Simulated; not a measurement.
**A ladder of settings on random hcp alloy of Ti and Zr (64 atoms)**

One fixed geometry of random hcp alloy of Ti and Zr (64 atoms) is solved on a ladder of settings. A setting counts as converged where the r.m.s. difference of forces stays under 1 % of the r.m.s. force.

Method: Kohn-Sham DFT, PBE, PAW (set soft_2), plane waves.

## Step 1: Set-up

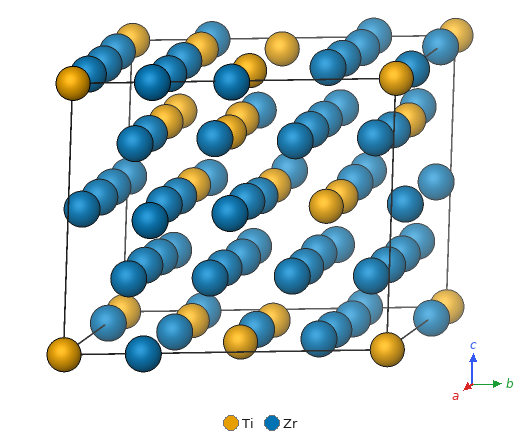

Start, viewed slightly off an axis; titanium orange, zirconium blue. Some periodic images of atoms are drawn too.

The cell holds 64 atoms: 13 Ti and 51 Zr. Cell: a = 12.700 Å, b = 12.700 Å, c = 10.106 Å, α = 90.0°, β = 90.0°, γ = 120.0°. It derives from Ti (hcp) and Zr, repeated 4×4×2. Hcp Ti, 4 x 4 x 2 conventional cells, 51 of 64 Ti sites given to Zr at random (x = 0.797), lattice by Vegard's rule (a = 3.175 Å, c = 5.053 Å); every coordinate displaced by a Gaussian of 0.05 Å.

Before any run, some limits are plain. The host structure and its lattice constant were typed by rule, without a check against the phase diagram.

## Step 2: Plane-wave single point

This run is the reference for what follows, at a cutoff of 420 eV.

input.yaml reads:

```yaml
crystal:
  lattice:
    - [12.6996, 0.0, 0.0]
    - [-6.3498, 10.99818, 0.0]
    - [0.0, 0.0, 10.106]
  atoms:
    - { symbol: Ti, position: [0.00291, 0.00241, 0.00044] }
    - { symbol: Zr, position: [0.08002, 0.16477, 0.23621] }
    - { symbol: Zr, position: [0.00555, 0.0045, 0.50031] }
    - { symbol: Ti, position: [0.07653, 0.16876, 0.74828] }
    - { symbol: Zr, position: [0.99712, 0.24669, 0.99811] }
    - { symbol: Zr, position: [0.07585, 0.41113, 0.24511] }
    - { symbol: Zr, position: [0.00032, 0.25454, 0.48987] }
    - { symbol: Zr, position: [0.08466, 0.41303, 0.74852] }
    - { symbol: Zr, position: [0.99365, 0.49145, 0.9946] }
    - { symbol: Zr, position: [0.08366, 0.66893, 0.24831] }
    - { symbol: Zr, position: [0.00287, 0.50154, 0.51164] }
    - { symbol: Zr, position: [0.07752, 0.66626, 0.75179] }
    - { symbol: Zr, position: [0.00488, 0.74845, 0.00281] }
    - { symbol: Zr, position: [0.08755, 0.91749, 0.25613] }
    - { symbol: Zr, position: [0.009, 0.74681, 0.50816] }
    - { symbol: Zr, position: [0.08338, 0.9072, 0.75221] }
    - { symbol: Zr, position: [0.25653, 0.0019, 0.99854] }
    - { symbol: Zr, position: [0.33587, 0.16866, 0.25234] }
    - { symbol: Zr, position: [0.24808, 0.00041, 0.49933] }
    - { symbol: Ti, position: [0.33642, 0.17399, 0.75091] }
    - { symbol: Ti, position: [0.24811, 0.25981, 0.00202] }
    - { symbol: Zr, position: [0.33574, 0.42487, 0.24716] }
    - { symbol: Ti, position: [0.2465, 0.24955, 0.50248] }
    - { symbol: Ti, position: [0.32206, 0.40682, 0.7542] }
    - { symbol: Ti, position: [0.25226, 0.51093, 0.9994] }
    - { symbol: Zr, position: [0.32835, 0.65928, 0.25655] }
    - { symbol: Ti, position: [0.25593, 0.50053, 0.49678] }
    - { symbol: Zr, position: [0.32635, 0.66192, 0.74896] }
    - { symbol: Zr, position: [0.25871, 0.75814, 0.00076] }
    - { symbol: Zr, position: [0.33732, 0.91909, 0.24988] }
    - { symbol: Zr, position: [0.24579, 0.74893, 0.50196] }
    - { symbol: Ti, position: [0.33384, 0.92486, 0.74308] }
    - { symbol: Zr, position: [0.50134, 0.00582, 0.99292] }
    - { symbol: Zr, position: [0.58811, 0.16867, 0.26153] }
    - { symbol: Zr, position: [0.49688, 0.00572, 0.5009] }
    - { symbol: Zr, position: [0.58994, 0.16947, 0.74731] }
    - { symbol: Zr, position: [0.50045, 0.25221, 9.0e-05] }
    - { symbol: Zr, position: [0.58038, 0.41265, 0.2457] }
    - { symbol: Zr, position: [0.49677, 0.24992, 0.50095] }
    - { symbol: Ti, position: [0.58324, 0.41563, 0.74691] }
    - { symbol: Zr, position: [0.50675, 0.50646, 0.00599] }
    - { symbol: Zr, position: [0.57885, 0.66494, 0.24607] }
    - { symbol: Zr, position: [0.5089, 0.50352, 0.49922] }
    - { symbol: Zr, position: [0.5856, 0.66777, 0.75205] }
    - { symbol: Zr, position: [0.50026, 0.74438, 0.99945] }
    - { symbol: Zr, position: [0.58312, 0.91902, 0.24836] }
    - { symbol: Ti, position: [0.50695, 0.75446, 0.49116] }
    - { symbol: Zr, position: [0.58789, 0.9216, 0.74656] }
    - { symbol: Zr, position: [0.74519, 0.00226, 0.99376] }
    - { symbol: Zr, position: [0.83058, 0.16379, 0.24991] }
    - { symbol: Zr, position: [0.74983, 0.99766, 0.49707] }
    - { symbol: Zr, position: [0.83297, 0.16988, 0.74828] }
    - { symbol: Zr, position: [0.75162, 0.25225, 0.99165] }
    - { symbol: Zr, position: [0.82946, 0.41561, 0.2478] }
    - { symbol: Zr, position: [0.74891, 0.25143, 0.50902] }
    - { symbol: Zr, position: [0.83114, 0.41612, 0.76184] }
    - { symbol: Ti, position: [0.74627, 0.50128, 0.99744] }
    - { symbol: Zr, position: [0.84099, 0.67157, 0.25216] }
    - { symbol: Zr, position: [0.75219, 0.50714, 0.51676] }
    - { symbol: Zr, position: [0.83213, 0.66521, 0.74949] }
    - { symbol: Zr, position: [0.74096, 0.74279, 0.00367] }
    - { symbol: Zr, position: [0.83828, 0.91606, 0.24788] }
    - { symbol: Ti, position: [0.74973, 0.75316, 0.49352] }
    - { symbol: Zr, position: [0.83146, 0.9132, 0.75569] }
kpoints:
  mp_grid: { grid: [2, 2, 2] }
hamiltonian:
  xc: pbe
scf:
  occupations: { method: fermi_dirac, width: 0.1 }
output:
  forces: true
  stress: true
  populations: true
  dos:
    method: { smearing: { sigma: 0.15 } }
    de: 0.1
    projected: { site_lists: { Ti: [Ti], Zr: [Zr] } }
  eigenvalues: true
  write_density: true
  write_potential: true
  volumetric_format: npy
  elf: true
```

Run with:

```console
$ dft run input.yaml --threads 4 --pin off --max-ram 8192MiB --backend cpu --events-out ev --progress --plain --runs-dir out
```

Numbers of over 12 decimals in the logs are rounded to 6 here.

What it wrote:

```text
Engine: dft, aarch64-unknown-linux-gnu
Pseudopotentials: kind: paw
Pseudopotential: Ti, paw, valence charge 12, recommended cutoff 420 eV (normal), Ti.paw
Pseudopotential: Zr, paw, valence charge 12, recommended cutoff 420 eV (normal), Zr.paw
[... 5 lines on functional and potentials left out ...]
Crystal: 64 atoms, lattice volume = 1411.530 Å³
Basis set: ecut = 420 eV, 27609 PW (Γ), exchange–correlation on 180×180×144 points (8 copies of the dense FFT grid, shifted against one another)
Bands: 461, of which v1, the nominal top of the filled ones, is band 384 counted from 1 (383 counted from 0)
Symmetry: 1 space group operations
Space group: P1 (ITA 1), of the structure as read, at distance tolerance 1.1e-4 Å
k-points: 8
[... 5 lines on functional and potentials left out ...]
Initial density: superposition of atomic densities (neutral atoms: chi_scale 0, normalization atom), corrected by the library's trained network
Initial wavefunctions: pseudopotential atomic-orbital guess
Functional: x = pbe(κ = 0.804, μ = 0.219515), c = pbe(β = 0.066725)
SCF iter   1: F=—  HF=-245868.264697 eV  |F-HF|=—  |Δ(HF+E_count)|=         —  Δρ=8.74e-3  dr2=1.00e1  ethr=1.77e-3  ⟨swp⟩=6.6  Hψ=14266  notcnv=0
preconditioner: auto → Kerker (q_TF=auto, 2.465 Å⁻¹)  [metal: Δε(μ)=0.012 eV  Ē_g=2.440 eV  σ=0.100 eV  W_gap=0.03  n_scr=354 (ndim 8)  ℏωp=15.8 eV  f_vac=0.000  D(μ)=68.44/eV (n_scr^D=626)]
SCF iter   2: F=—  HF=-245868.055335 eV  |F-HF|=—  |Δ(HF+E_count)|=   2.09e-1  Δρ=3.71e-3  dr2=1.79e0  ethr=1.31e-3  ⟨swp⟩=1.0  Hψ=4248  notcnv=0
SCF iter   3: F=—  HF=-245868.012515 eV  |F-HF|=—  |Δ(HF+E_count)|=   4.28e-2  Δρ=7.21e-4  dr2=1.06e-2  ethr=2.33e-4  ⟨swp⟩=1.0  Hψ=3688  notcnv=0
SCF iter   4: F=—  HF=-245868.013709 eV  |F-HF|=—  |Δ(HF+E_count)|=   1.19e-3  Δρ=1.90e-4  dr2=7.23e-4  ethr=1.39e-6  ⟨swp⟩=2.8  Hψ=7447  notcnv=0
SCF iter   5: F=—  HF=-245868.013635 eV  |F-HF|=—  |Δ(HF+E_count)|=   7.31e-5  Δρ=5.14e-5  dr2=5.51e-5  ethr=9.42e-8  ⟨swp⟩=2.4  Hψ=4585  notcnv=0
SCF iter   6: F=—  HF=-245868.011349 eV  |F-HF|=—  |Δ(HF+E_count)|=   2.29e-3  Δρ=1.47e-5  dr2=4.27e-6  ethr=7.18e-9  ⟨swp⟩=2.6  Hψ=4678  notcnv=0
SCF iter   7: F=—  HF=-245868.011349 eV  |F-HF|=—  |Δ(HF+E_count)|=   2.72e-7  Δρ=3.33e-6  dr2=4.66e-7  ethr=5.56e-10  ⟨swp⟩=2.8  Hψ=5300  notcnv=0
SCF iter   8: F=-245868.011349 eV  HF=-245868.011349 eV  |F-HF|=1.04e-8  |Δ(HF+E_count)|=   1.60e-7  Δρ=7.73e-7  dr2=1.55e-8  ethr=1.30e-11  ⟨swp⟩=11.2  Hψ=27568  notcnv=0
SCF 1 converged in 8 iterations: F = -245868.011349 eV  dr2 = 1.55e-8
  greatest PAW one-centre occupation: 0.999 electrons in one spin orbital (limit 2), on the Ti atom at site 56 (counted from 0), in its partial waves of l = 0
SCF converged after 8 iterations
Free energy (F): -245868.011349 eV
Harris-Foulkes:  -245868.011349 eV  (|F-HF|=1.04e-8)
Internal energy: -245865.663974 eV  (E = F + TS)
E sigma→0 (E₀):  -245866.837661 eV
Entropy (-TS):   -2.347376 eV (-36.678 meV/atom)
Fermi energy:    13.870411 eV
--- Per-component energies (eV) ---
  E_band       = -6958.919883
  E_kinetic    = 20520.649839
  E_local      = -43133.589785  (includes V_loc(G=0)·N_el)
  E_nonlocal   = 4223.122863
  E_hartree    = 14537.412726
  E_xc         = -9505.502423
  E_vxc        = -11314.426440  (∫ρ·V_xc dr)
  E_paw        = -164279.819452  (= ΣΔE_a)
  E_vpaw       = -6329.505817  (= ΣTr[D̂ρ^β])
  E_aug_tail   = 0.002845  (compensation charges beyond the density's cutoff)
  E_ewald      = -68227.940588
  E_smearing   = -2.347376  (= −TS)
  E_closure    = -0.000000  (closes the sum)
  Σ components = -245868.011349   (vs F -245868.011349, Δ=0.00e0)
--- Forces (eV/Å), atoms counted from 1 ---
  atom   1  Ti     0.21008972     0.00256632    -0.30038681
  atom   2  Zr     0.59005033     0.02510815     0.52668242
  atom   3  Zr    -0.27235724    -0.17020628     0.31533938
  atom   4  Ti     0.83746601    -0.12506330    -0.01056436
  atom   5  Zr     0.60503131    -0.06880008    -0.55711159
  atom   6  Zr     0.49710465     0.64488071     0.02176396
  atom   7  Zr     0.81836790    -0.20100892     0.66343063
  atom   8  Zr     0.60703844    -0.00314803    -0.00410584
  atom   9  Zr     0.31304528     0.87706822     0.59546999
  atom  10  Zr     0.30828105    -0.39333386     0.08089945
  atom  11  Zr     0.17717439    -0.09677109    -0.78159440
  atom  12  Zr     0.73207538    -0.00758404     0.51933961
  atom  13  Zr    -0.89316793     0.03883019     0.00567948
  atom  14  Zr    -0.25382192     0.07783052    -0.62898344
[...]
atom  63  Ti     0.10790122     0.16022879     0.29620426
  atom  64  Zr     0.35991447     0.32065315    -0.25516597
  max |Σ_I F_I| component: 9.81e-6 eV/Å
--- Stress (GPa, compression-positive) ---
        1.065102      -0.015010       0.037658
       -0.015010       1.386525       0.011778
        0.037658       0.011778       1.747611
  P = ⅓ Tr σ = 1.3997 GPa (13.997 kbar)
--- Band table (eV; the first three rows and the last of 8) ---
  k-point 0: bands = ["-43.2309", "-43.2097", "-43.1849", "-43.1782", [... 445 levels ...], "15.1226", "15.1376", "15.1566", "15.1836", "15.1903", "15.2142", "15.2242", "15.2399", "15.2573", "15.2759", "15.2951", "15.3172"]
[...]
--- Löwdin populations: 64 sites ---
  site symbol       q [e]
     0     Ti     11.6096
     1     Zr     12.0195
     2     Zr     11.9955
[...]
63     Zr     11.9994
  spilling = 0.006556 (of n_electrons = 768.000000)
```

Elapsed: 5.2 min, on 4 threads of Arm Neoverse V2, shared host; peak memory 5.5 GiB.

In the SCF lines HF is the Harris–Foulkes energy and dr2 the Hartree energy of the density residual, in eV; the loop may stop once dr2 is under the threshold and the program's other checks hold. Hψ counts applications of the Hamiltonian.

The program notes that it cut back its work space to fit the memory limit.

Numbers from this run:

- free energy: -245868.0113 eV
- free energy per atom: -3841.6877 eV/atom
- SCF cycles: 8
- pressure: 1.4 GPa
- r.m.s. force component: 0.4563 eV/Å
- longest force: 1.593 eV/Å
- Fermi energy: 13.87 eV
- levels partly filled by over 2 per cent: 253
- spilling of the projection: 0.006556

The r.m.s. force component of 0.46 eV/Å and the pressure of 1.4 GPa set the scale for the differences below.

## Step 3: Support functions low

With localised support functions most steps grow linearly with size, though the diagonalisation grows faster unless the density matrix is cut; this run measures error and cost at this size. The level low gives here a grid of 60×60×48 points and a radius of 4.20 Å.

This step: Kohn-Sham DFT, PBE, PAW (set soft_2), localised support functions (low).

input.yaml, the sections that differ from step 2:

```yaml
scf:
  occupations: { method: fermi_dirac, width: 0.1 }
  eigensolver: { kind: { support_functions: { accuracy: low } } }
  max_iter: 150
output:
  forces: true
  stress: true
# crystal, kpoints, hamiltonian: as in step 2
```

What it wrote:

```text
Warning: scf.eigensolver.kind.support_functions: disabling space-group detection — the functions' gradient is summed over unrotated k-points, so no spatial operation reduces the k-mesh or symmetrises the density; time reversal is kept, so that k and −k are solved as one point where they differ and the mesh holds both, and exact exchange and, on two spinor components, a DFT+U term hold to it where the run has them: [...]
settings of this run that can trade accuracy for cost: scf.eigensolver.kind.support_functions; scf.eigensolver.kind.support_functions.accuracy: low [...]
[...]
Crystal: 64 atoms, lattice volume = 1411.530 Å³
Basis set: ecut = 420 eV, 27609 PW (Γ), exchange–correlation on 180×180×144 points (8 copies of the dense FFT grid, shifted against one another)
Bands: 461, of which v1, the nominal top of the filled ones, is band 384 counted from 1 (383 counted from 0)
Symmetry: 1 space group operations
k-points: 8
[...]
Eigensolver: Support functions (low, 60×60×48 points, laid for a spacing of at most 0.228497 Å, radius 4.195250 Å, 1 species' potentials softened for the grid, 2 wholly corrected for its errors in the mean over positions, 2 with the egg-box correction, energy correction by stochastic trace)
[...]
SCF iter   1: F=—  HF=-245889.797190 eV  |F-HF|=—  |Δ(HF+E_count)|=         —  Δρ=8.25e-2  dr2=7.78e2  ethr=1.00e-1
[...]
SCF iter   8: F=—  HF=-245867.964172 eV  |F-HF|=—  |Δ(HF+E_count)|=   1.03e-2  Δρ=3.90e-5  dr2=2.64e-5  ethr=8.90e-8  κ⁻¹=9.7e-8(r=6)
SCF iter   9: F=-245867.971487 eV  HF=-245867.971492 eV  |F-HF|=5.25e-6  |Δ(HF+E_count)|=   7.32e-3  Δρ=1.87e-5  dr2=7.61e-6  ethr=3.43e-9
SCF 1 converged in 9 iterations: F = -245868.032646 eV  dr2 = 7.61e-6
[...]
SCF converged after 9 iterations
Stability not checked: this state was not tested for a lower state beside it, because the mixer in use, unlike msr1, does not test its closes by its own steps (another_mixer; see scf.mixing.algorithm and scf.lower_state_search)
Free energy (F): -245868.032646 eV
[...]
Internal energy: -245865.693315 eV  (E = F + TS)
E sigma→0 (E₀):  -245866.862981 eV
Entropy (-TS):   -2.339331 eV (-36.552 meV/atom)
Fermi energy:    13.871466 eV
[...]
Σ components = -245868.032646   (vs F -245868.032646, Δ=0.00e0)
--- Forces (eV/Å), atoms counted from 1 ---
  atom   1  Ti     0.20951173     0.00232116    -0.30106130
  atom   2  Zr     0.58588293     0.02454808     0.52455754
  atom   3  Zr    -0.27134163    -0.17064098     0.31243839
  atom   4  Ti     0.83599405    -0.12325924    -0.00961062
[...]
atom  64  Zr     0.35884725     0.31872336    -0.25363416
  max |Σ_I F_I| component: 1.25e-2 eV/Å
--- Stress (GPa, compression-positive) ---
        1.072343      -0.013668       0.037578
       -0.013668       1.397302       0.011552
        0.037578       0.011552       1.750463
  P = ⅓ Tr σ = 1.4067 GPa (14.067 kbar)
--- Band table (eV; the first three rows and the last of 8) ---
[...]
guard bands above this table: 18 of the run's 461 bands (output.publish_guard_bands: true publishes all)
[...]
```

It took 2.8 min on 4 threads; peak memory 3.7 GiB; 11 min of CPU time.

The program notes that the band table was not solved further than the SCF left it and it switched symmetry off.

Keys that differ from the reference: support_functions.accuracy = "low" and scf.max_iter = 150.

Forces differ from the reference by 2.3 meV/Å r.m.s., 0.50 % of their size, within a tolerance of 1 %; the energy by -0.33 meV/atom.

## Step 4: Functional RPBE

This functional strengthens the gradient correction of exchange, which tends to weaken binding against PBE.

This step: Kohn-Sham DFT, RPBE, PAW (set soft_2), plane waves.

input.yaml, the sections that differ from step 3:

```yaml
hamiltonian:
  xc: rpbe
scf:
  occupations: { method: fermi_dirac, width: 0.1 }
output:
  forces: true
  stress: true
  populations: true
  dos:
    method: { smearing: { sigma: 0.15 } }
    de: 0.1
    projected: { site_lists: { Ti: [Ti], Zr: [Zr] } }
  eigenvalues: true
# crystal, kpoints: as in step 3
```

What it wrote:

```text
[...]
Crystal: 64 atoms, lattice volume = 1411.530 Å³
Basis set: ecut = 420 eV, 27609 PW (Γ), exchange–correlation on 180×180×144 points (8 copies of the dense FFT grid, shifted against one another)
Bands: 461, of which v1, the nominal top of the filled ones, is band 384 counted from 1 (383 counted from 0)
Symmetry: 1 space group operations
[...]
k-points: 8
[...]
SCF iter   1: F=—  HF=-246273.202035 eV  |F-HF|=—  |Δ(HF+E_count)|=         —  Δρ=9.32e-3  dr2=1.17e1  ethr=1.77e-3  ⟨swp⟩=6.6  Hψ=14367  notcnv=0
[...]
SCF iter   7: F=—  HF=-246272.938252 eV  |F-HF|=—  |Δ(HF+E_count)|=   2.88e-7  Δρ=3.75e-6  dr2=7.49e-7  ethr=6.45e-10  ⟨swp⟩=2.9  Hψ=6666  notcnv=0
SCF iter   8: F=-246272.938252 eV  HF=-246272.938252 eV  |F-HF|=1.55e-8  |Δ(HF+E_count)|=   1.90e-7  Δρ=8.97e-7  dr2=2.20e-8  ethr=1.30e-11  ⟨swp⟩=7.0  Hψ=12938  notcnv=0
SCF 1 converged in 8 iterations: F = -246272.938252 eV  dr2 = 2.20e-8
[...]
SCF converged after 8 iterations
Free energy (F): -246272.938252 eV
[...]
Internal energy: -246270.627761 eV  (E = F + TS)
E sigma→0 (E₀):  -246271.783007 eV
Entropy (-TS):   -2.310491 eV (-36.101 meV/atom)
Fermi energy:    13.962893 eV
[...]
Σ components = -246272.938252   (vs F -246272.938252, Δ=0.00e0)
--- Forces (eV/Å), atoms counted from 1 ---
  atom   1  Ti     0.21914563    -0.00911214    -0.31265098
  atom   2  Zr     0.60178045     0.02952199     0.55630849
  atom   3  Zr    -0.28339758    -0.18575037     0.31878452
  atom   4  Ti     0.86677972    -0.14568884    -0.01051318
[...]
atom  64  Zr     0.36562539     0.32756952    -0.26267571
  max |Σ_I F_I| component: 1.07e-5 eV/Å
--- Stress (GPa, compression-positive) ---
        3.419787      -0.016790       0.035696
       -0.016790       3.756995       0.011484
        0.035696       0.011484       4.107924
  P = ⅓ Tr σ = 3.7616 GPa (37.616 kbar)
--- Band table (eV; the first three rows and the last of 8) ---
[...]
--- Löwdin populations: 64 sites ---
  site symbol       q [e]
     0     Ti     11.6015
     1     Zr     12.0198
     2     Zr     11.9955
[...]
63     Zr     11.9995
  spilling = 0.006685 (of n_electrons = 768.000000)
```

Run time: 5 min. Hardware: 4 threads; peak memory 5.5 GiB; 19 min of CPU time.

Forces differ from the reference by 13 meV/Å r.m.s., 2.9 % of their size; the pressure by +2.4 GPa.

(Continued in part 2 of 2.)

[Logs are printed without paths, hosts, clocks, repeated set-up lines and the standing remarks that a program may print on its own settings, such as how far it seeks lower states.]

[Hosts, paths, dates, database ids (printed as entryN), source tags and the programs' standing remarks are cut or masked in the printed files.]
